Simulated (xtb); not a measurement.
# C₂H₈PSi₂: frequency calculation

C₂H₈PSi₂, multiplicity 2, SMILES C=C[SiH2][SiH2][PH], computed with GFN2-xTB (xtb 6.7.1).

The geometry was optimised with GFN2-xTB.

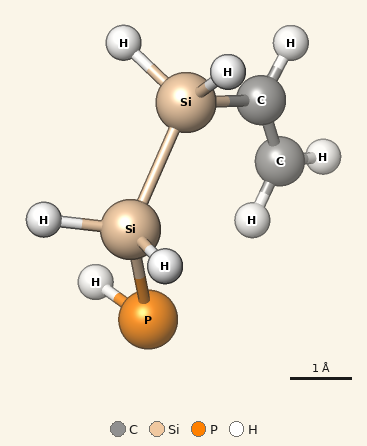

*The structure (ball-and-stick view, seen at a tilt).*

Bond lengths as drawn: C–C 1.32 Å, C–H 1.08 to 1.09 Å, C–Si 1.89 Å, H–P 1.39 Å, H–Si 1.47 Å, P–Si 2.21 Å and Si–Si 2.34 Å.

## The input (start.xyz)
```
13

C     -1.45272500     1.12554100     0.84245300
C     -0.43998300     0.64660400     1.54421600
Si     1.01115500    -0.34761700     0.86123400
Si     0.99549700    -0.58912400    -1.46163700
P     -0.91390400    -0.09824900    -2.45880800
H     -1.52596300     0.97734100    -0.23000400
H     -2.26186600     1.68728500     1.28446800
H     -0.42655800     0.83135800     2.61287700
H      0.98126400    -1.65264700     1.54153000
H      2.23845100     0.32434700     1.31200200
H      1.37968900    -1.97116300    -1.78916200
H      1.99510800     0.27914000    -2.09405800
H     -1.58016600    -1.21281700    -1.96511000
```

## File .CHRG
```
0
```

## File .UHF
```
1
```

## File xcontrol
```
$symmetry
   desy=0.0001
$end
```

Hardware: 1 thread of Intel Xeon @ 2.50GHz (Skylake/Cascade Lake), 189 GiB of memory available, shared host.

Launch command:
```bash
xtb start.xyz -I xcontrol --hess --parallel 1 > start.out 2> xtb.err
```

## What the program printed
```
* xtb version 6.7.1
   ID    Z sym.   atoms
    1    6 C      1, 2
    2   14 Si     3, 4
    3   15 P      5
    4    1 H      6-13

           -------------------------------------------------
          |                Calculation Setup                |
           -------------------------------------------------

          program call               : xtb start.xyz -I xcontrol --hess --parallel 1
          coordinate file            : start.xyz
          omp threads                :                     1

           -------------------------------------------------
          |                 G F N 2 - x T B                 |
           -------------------------------------------------

      * Hamiltonian:
        H0-scaling (s, p, d)           1.850000    2.230000    2.230000
        zeta-weighting                 0.500000
      * Dispersion:
        s8                             2.700000
        a1                             0.520000
        a2                             5.000000
        s9                             5.000000
      * Repulsion:
        kExp                           1.500000    1.000000
        rExp                           1.000000
      * Coulomb:
        alpha                          2.000000
        third order                    shell-resolved
        anisotropic                    true
        a3                             3.000000
        a5                             4.000000
        cn-shift                       1.200000
        cn-exp                         4.000000
        max-rad                        5.000000

          ...................................................
          :                      SETUP                      :
          :.................................................:
          :  # basis functions                  46          :
          :  # atomic orbitals                  43          :
          :  # shells                           21          :
          :  # electrons                        29          :
          :  max. iterations                   250          :
          :  Hamiltonian                  GFN2-xTB          :
          :  restarted?                      false          :
          :  GBSA solvation                  false          :
          :  PC potential                    false          :
          :  electronic temp.          300.0000000     K    :
          :  accuracy                    1.0000000          :
          :  -> integral cutoff          0.2500000E+02      :
          :  -> integral neglect         0.1000000E-07      :
          :  -> SCF convergence          0.1000000E-05 Eh   :
          :  -> wf. convergence          0.1000000E-03 e    :
          :  Broyden damping             0.4000000          :
          :  net charge                          0          :
          :  unpaired electrons                  1          :
          ...................................................

 iter      E             dE          RMSdq      gap      omega  full diag
   1    -14.2106640 -0.142107E+02  0.660E+00    3.67       0.0  T
   2    -14.3746808 -0.164017E+00  0.397E+00    1.78       1.0  T
   3    -14.4121146 -0.374337E-01  0.256E+00    2.23       1.0  T
   4    -14.4129757 -0.861064E-03  0.133E+00    2.52       1.0  T
   5    -14.4078755  0.510021E-02  0.984E-01    2.61       1.0  T
   6    -14.4143114 -0.643593E-02  0.462E-01    2.52       1.0  T
   7    -14.4144594 -0.148025E-03  0.194E-01    2.47       1.0  T
   8    -14.4144804 -0.210315E-04  0.119E-01    2.50       1.0  T
   9    -14.4144833 -0.282220E-05  0.654E-02    2.51       1.0  T
  10    -14.4144874 -0.416317E-05  0.314E-02    2.51       1.0  T
  11    -14.4144880 -0.589829E-06  0.103E-02    2.51       2.7  T
  12    -14.4144880  0.184593E-07  0.560E-03    2.51       5.0  T
  13    -14.4144880 -0.509862E-07  0.201E-03    2.51      13.8  T
  14    -14.4144880 -0.320544E-09  0.857E-04    2.51      32.4  T
  15    -14.4144880 -0.573198E-09  0.214E-04    2.51     129.3  T

   *** convergence criteria satisfied after 15 iterations ***

         #    Occupation            Energy/Eh            Energy/eV
      -------------------------------------------------------------
         1        2.0000           -0.7685412             -20.9131
       ...           ...                  ...                  ...
         9        2.0000           -0.4434009             -12.0656
        10        2.0000           -0.4285686             -11.6619
        11        2.0000           -0.4191525             -11.4057
        12        2.0000           -0.4121045             -11.2139
        13        2.0000           -0.3924509             -10.6791
        14        2.0000           -0.3696823             -10.0596
        15        1.0000           -0.3347610              -9.1093 (HOMO)
        16                         -0.2424723              -6.5980 (LUMO)
        17                         -0.2113608              -5.7514
        18                         -0.2045499              -5.5661
        19                         -0.1901414              -5.1740
        20                         -0.1695220              -4.6129
       ...                                ...                  ...
        43                          1.1103919              30.2153
      -------------------------------------------------------------
                  HL-Gap            0.0922888 Eh            2.5113 eV
             Fermi-level           -0.3204192 Eh           -8.7190 eV

 SCC (total)                   0 d,  0 h,  0 min,  0.025 sec
 SCC setup                      ...        0 min,  0.000 sec (  0.747%)
 Dispersion                     ...        0 min,  0.000 sec (  0.436%)
 classical contributions        ...        0 min,  0.000 sec (  0.127%)
 integral evaluation            ...        0 min,  0.003 sec ( 13.048%)
 iterations                     ...        0 min,  0.014 sec ( 56.146%)
 molecular gradient             ...        0 min,  0.007 sec ( 27.948%)
 printout                       ...        0 min,  0.000 sec (  1.378%)

         :::::::::::::::::::::::::::::::::::::::::::::::::::::
         ::                     SUMMARY                     ::
         :::::::::::::::::::::::::::::::::::::::::::::::::::::
         :: total energy             -14.236763423066 Eh    ::
         :: gradient norm              0.000041365162 Eh/a0 ::
         :: HOMO-LUMO gap              2.511305712985 eV    ::
         ::.................................................::
         :: SCC energy               -14.414453279062 Eh    ::
         :: -> isotropic ES            0.022338534126 Eh    ::
         :: -> anisotropic ES         -0.000733013376 Eh    ::
         :: -> anisotropic XC          0.010423371383 Eh    ::
         :: -> dispersion             -0.010619751191 Eh    ::
         :: repulsion energy           0.177689855996 Eh    ::
         :: add. restraining           0.000000000000 Eh    ::
         :: total charge               0.000000000000 e     ::
         :::::::::::::::::::::::::::::::::::::::::::::::::::::

           -------------------------------------------------
          |                Numerical Hessian                |
           -------------------------------------------------
step length          :   0.00500
SCC accuracy         :   0.30000
Hessian scale factor :   1.00000
frozen atoms in %    :   0.00000    0
RMS gradient         :   0.00004
estimated CPU  time      0.02 min

writing file <hessian>.

 projected vibrational frequencies (cm⁻¹)
eigval :       -0.00    -0.00    -0.00     0.00     0.00     0.00
eigval :       17.80    72.23   107.68   137.76   224.84   333.58
eigval :      349.92   386.00   400.95   473.82   503.26   545.99
eigval :      588.37   609.48   640.61   714.68   728.05   785.25
eigval :      811.29   919.09   997.84  1012.78  1256.77  1412.70
eigval :     1666.58  2158.23  2176.06  2194.94  2205.53  2293.05
eigval :     2984.33  3013.48  3078.07
           -------------------------------------------------
          |                Property Printout                |
           -------------------------------------------------

    * Orbital Energies and Occupations

         #    Occupation            Energy/Eh            Energy/eV
      -------------------------------------------------------------
         1        2.0000           -0.7685416             -20.9131
       ...           ...                  ...                  ...
         3        2.0000           -0.6149890             -16.7347
         4        2.0000           -0.6019382             -16.3796
         5        2.0000           -0.5446489             -14.8207
         6        2.0000           -0.5039728             -13.7138
         7        2.0000           -0.4644077             -12.6372
         8        2.0000           -0.4485729             -12.2063
         9        2.0000           -0.4434012             -12.0656
        10        2.0000           -0.4285688             -11.6619
        11        2.0000           -0.4191529             -11.4057
        12        2.0000           -0.4121049             -11.2139
        13        2.0000           -0.3924512             -10.6791
        14        2.0000           -0.3696826             -10.0596
        15        1.0000           -0.3347618              -9.1093 (HOMO)
        16                         -0.2424727              -6.5980 (LUMO)
        17                         -0.2113611              -5.7514
        18                         -0.2045501              -5.5661
        19                         -0.1901417              -5.1740
        20                         -0.1695222              -4.6129
        21                         -0.1572019              -4.2777
        22                         -0.1423730              -3.8742
        23                         -0.1253518              -3.4110
        24                         -0.0902314              -2.4553
        25                         -0.0688552              -1.8736
        26                         -0.0596903              -1.6243
       ...                                ...                  ...
        43                          1.1103915              30.2153
      -------------------------------------------------------------
                  HL-Gap            0.0922890 Eh            2.5113 eV
             Fermi-level           -0.3204197 Eh           -8.7191 eV

     #   Z          covCN         q      C6AA      α(0)
     1   6 C        2.845    -0.072    29.799     8.946
     2   6 C        2.782    -0.134    31.395     9.178
     3  14 Si       3.658     0.387   100.296    19.197
     4  14 Si       3.699     0.377   100.253    19.176
     5  15 P        1.908    -0.300   195.192    26.394
     6   1 H        0.925     0.039     2.456     2.451
     7   1 H        0.926     0.041     2.435     2.440
     8   1 H        0.925     0.035     2.516     2.481
     9   1 H        0.916    -0.096     5.412     3.639
    10   1 H        0.916    -0.101     5.602     3.702
    11   1 H        0.916    -0.102     5.621     3.708
    12   1 H        0.917    -0.110     5.921     3.806
    13   1 H        0.977     0.035     2.513     2.477

 Mol. C6AA /au·bohr⁶  :       3670.668243
 Mol. C8AA /au·bohr⁸  :     149219.517583
 Mol. α(0) /au        :        107.595272

Wiberg/Mayer (AO) data.
largest (>0.10) Wiberg bond orders for each atom

 ---------------------------------------------------------------------------
     #   Z sym  total        # sym  WBO       # sym  WBO       # sym  WBO
 ---------------------------------------------------------------------------
     1   6 C    3.991 --     2 C    1.999     7 H    0.970     6 H    0.945
     2   6 C    3.970 --     1 C    1.999     8 H    0.966     3 Si   0.908
     3  14 Si   3.647 --     2 C    0.908    10 H    0.889     9 H    0.888
                             4 Si   0.755
     4  14 Si   3.750 --     5 P    1.130    12 H    0.879    11 H    0.872
                             3 Si   0.755
     5  15 P    2.412 --     4 Si   1.130    13 H    0.978
     6   1 H    0.998 --     1 C    0.945
Molecule has no symmetry elements
It seems to be the C1 point group
     7   1 H    0.998 --     1 C    0.970
     8   1 H    0.999 --     2 C    0.966
     9   1 H    0.991 --     3 Si   0.888
    10   1 H    0.990 --     3 Si   0.889
    11   1 H    0.989 --     4 Si   0.872
    12   1 H    0.988 --     4 Si   0.879
    13   1 H    0.999 --     5 P    0.978
 ---------------------------------------------------------------------------

Topologies differ in total number of bonds
Writing topology from bond orders to xtbtopo.mol

molecular dipole:
                 x           y           z       tot (Debye)
 q only:        0.571      -0.199       0.851
   full:        0.316      -0.252       0.815       2.312
molecular quadrupole (traceless):
                xx          xy          yy          xz          yz          zz
 q only:        2.293      -0.493       2.702      -2.544       0.427      -4.995
  q+dip:        1.836      -0.122       3.433      -3.454       2.081      -5.269
   full:        1.832       0.690       3.586      -4.091       2.751      -5.419

           -------------------------------------------------
          |               Frequency Printout                |
           -------------------------------------------------
 projected vibrational frequencies (cm⁻¹)
eigval :       -0.00    -0.00    -0.00     0.00     0.00     0.00
eigval :       17.80    72.23   107.68   137.76   224.84   333.58
eigval :      349.92   386.00   400.95   473.82   503.26   545.99
eigval :      588.37   609.48   640.61   714.68   728.05   785.25
eigval :      811.29   919.09   997.84  1012.78  1256.77  1412.70
eigval :     1666.58  2158.23  2176.06  2194.94  2205.53  2293.05
eigval :     2984.33  3013.48  3078.07
 reduced masses (amu)
   1: 22.65   2: 20.02   3: 18.96   4: 22.87   5: 23.84   6: 24.35   7: 18.12   8:  7.73
   9: 21.69  10: 19.90  11:  3.05  12:  4.73  13: 11.47  14:  5.69  15: 24.41  16:  3.96
  17: 27.12  18:  2.73  19:  2.97  20:  4.21  21:  3.53  22: 13.86  23:  4.49  24:  2.27
  25:  2.26  26:  3.78  27:  3.20  28:  1.82  29:  3.81  30:  2.15  31: 11.22  32:  1.91
  33:  1.93  34:  1.71  35:  1.89  36:  1.95  37:  1.75  38:  1.80  39:  1.87
 IR intensities (km·mol⁻¹)
   1:  0.58   2:  0.02   3:  0.01   4:  0.00   5:  0.55   6:  0.12   7:  0.71   8:  0.23
   9:  1.14  10:  3.34  11: 11.51  12: 26.81  13:  8.52  14: 14.27  15: 20.54  16:  6.16
  17:  2.64  18:  4.62  19:236.79  20: 47.95  21:194.70  22:238.44  23: 10.82  24:116.75
  25:308.18  26:  8.80  27: 31.48  28: 10.94  29: 13.83  30:  2.35  31: 13.23  32:127.68
  33:354.93  34:188.03  35:341.98  36:234.33  37: 46.60  38: 47.72  39: 48.58
 Raman intensities (Ä⁴*amu⁻¹)
   1:  0.00   2:  0.00   3:  0.00   4:  0.00   5:  0.00   6:  0.00   7:  0.00   8:  0.00
   9:  0.00  10:  0.00  11:  0.00  12:  0.00  13:  0.00  14:  0.00  15:  0.00  16:  0.00
  17:  0.00  18:  0.00  19:  0.00  20:  0.00  21:  0.00  22:  0.00  23:  0.00  24:  0.00
  25:  0.00  26:  0.00  27:  0.00  28:  0.00  29:  0.00  30:  0.00  31:  0.00  32:  0.00
  33:  0.00  34:  0.00  35:  0.00  36:  0.00  37:  0.00  38:  0.00  39:  0.00
 output can be read by thermo (or use thermo option).
 writing <g98.out> molden fake output.
 recommended (thermochemical) frequency scaling factor: 1.0
           -------------------------------------------------
          |             Thermodynamic Functions             |
           -------------------------------------------------

c1  symmetry found (for desy threshold:  0.10E-03) used in thermo

          ...................................................
          :                      SETUP                      :
          :.................................................:
          :  # frequencies                          33      :
          :  # imaginary freq.                       0      :
          :  linear?                             false      :
          :  only rotor calc.                    false      :
          :  symmetry                               c1      :
          :  rotational number                       1      :
          :  scaling factor                  1.0000000      :
          :  rotor cutoff                   50.0000000 cm⁻¹ :
          :  imag. cutoff                  -20.0000000 cm⁻¹ :
          :.................................................:

    mode    ω/cm⁻¹     T·S(HO)/kcal·mol⁻¹    T·S(FR)/kcal·mol⁻¹   T·S(vib)
   ------------------------------------------------------------------------
       1     17.80    -2.04694 (  1.58%)    -1.36161 ( 98.42%)    -1.37245
       2     72.23    -1.21992 ( 81.33%)    -0.94736 ( 18.67%)    -1.16902
       3    107.68    -0.98698 ( 95.56%)    -0.82915 (  4.44%)    -0.97997
       4    137.76    -0.84519 ( 98.29%)    -0.75620 (  1.71%)    -0.84367
       5    224.84    -0.57238 ( 99.76%)    -0.61112 (  0.24%)    -0.57247
   ------------------------------------------------------------------------

   temp. (K)  partition function   enthalpy   heat capacity  entropy
                                   cal/mol     cal/K/mol   cal/K/mol   J/K/mol
 298.15  VIB  0.119E+04             4145.198     25.708     25.517
         ROT  0.377E+06              888.752      2.981     28.498
         INT  0.449E+09             5033.950     28.688     54.015
         TR   0.126E+28             1481.254      4.968     40.224
         TOT                        6515.2041    33.6565    94.2392   394.2969

       T/K    H(0)-H(T)+PV         H(T)/Eh          T*S/Eh         G(T)/Eh
   ------------------------------------------------------------------------
    298.15    0.103826E-01    0.919433E-01    0.447761E-01    0.471672E-01
   ------------------------------------------------------------------------

         :::::::::::::::::::::::::::::::::::::::::::::::::::::
         ::                  THERMODYNAMIC                  ::
         :::::::::::::::::::::::::::::::::::::::::::::::::::::
         :: total free energy         -14.189596212073 Eh   ::
         ::.................................................::
         :: total energy              -14.236763423085 Eh   ::
         :: zero point energy           0.081560669205 Eh   ::
         :: G(RRHO) w/o ZPVE           -0.034393458193 Eh   ::
         :: G(RRHO) contrib.            0.047167211012 Eh   ::
         :::::::::::::::::::::::::::::::::::::::::::::::::::::

           -------------------------------------------------
          | TOTAL ENERGY              -14.236763423085 Eh   |
          | TOTAL ENTHALPY            -14.144820115297 Eh   |
          | TOTAL FREE ENERGY         -14.189596212073 Eh   |
          | GRADIENT NORM               0.000041333841 Eh/α |
          | HOMO-LUMO GAP               2.511312275945 eV   |
           -------------------------------------------------

------------------------------------------------------------------------
------------------------------------------------------------------------
 total:
 *  cpu-time:     0 d,  0 h,  0 min,  1.454 sec
 * ratio c/w:     1.000 speedup
 SCF:
 *  cpu-time:     0 d,  0 h,  0 min,  0.025 sec
 * ratio c/w:     1.000 speedup
 analytical hessian:
 *  cpu-time:     0 d,  0 h,  0 min,  1.404 sec
 * ratio c/w:     1.000 speedup
```

## Standard error
```
normal termination of xtb
```

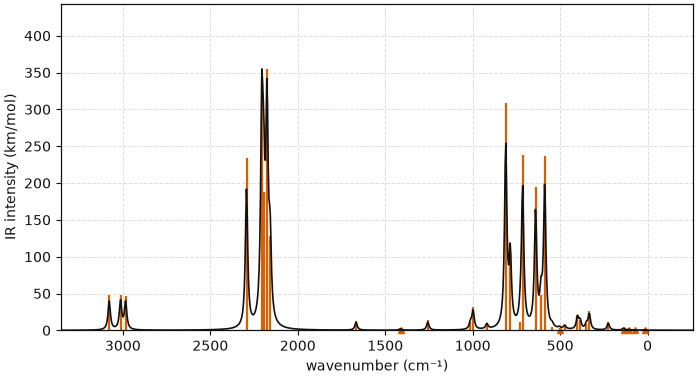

*Harmonic infrared spectrum, unscaled: sticks (degenerate modes added up, dark ones marked on the axis) with a Lorentzian envelope of 16 cm⁻¹ full width, scaled to the tallest stick.*

33 modes from 18 to 3078 cm⁻¹, none imaginary. The strongest line is at 2176 cm⁻¹ (355 km/mol).

## Key numbers

```csv
quantity,value
outcome,converged
electrons treated,29
total energy,−14.236763 hartree
dispersion energy,−0.010620 hartree
basis functions,46
zero-point energy,0.081561 hartree
dipole moment,2.31 D
"wavenumbers, lowest and highest",18 and 3078 cm⁻¹
wall time,1.5 s
peak memory,0.073 GiB
```

## Notes

Settings chosen away from the usual ones: method = gfn2-xtb; task = frequencies; x = {"symmetry_threshold": 0.0001}; geo = {"prev": "A"}. The record of the run, not the program, notes: no spin polarisation: high-spin states lie too high.
